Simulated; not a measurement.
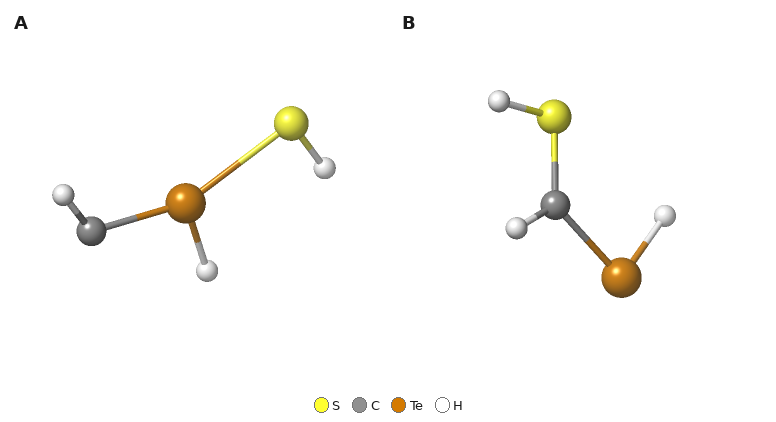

2 stationary structures of one formula. State: charge +1, singlet. Geometries: PBE-D4/def2-SVP. Electronic energies: PBE-D4/def2-SVP, without zero-point energy. No frequency run is at hand to confirm each as a minimum.

### Rank them by energy, lowest first.

B is lowest (Cs); A lies 4.105 eV above it (Cs).

Cost: of two timed runs behind this (inputs of 6 atoms), the shorter needed 12 s of wall time and the longer 13 s, on 2 threads of Arm Neoverse V1. The hosts were shared, so the times are rough. The program was a development build.
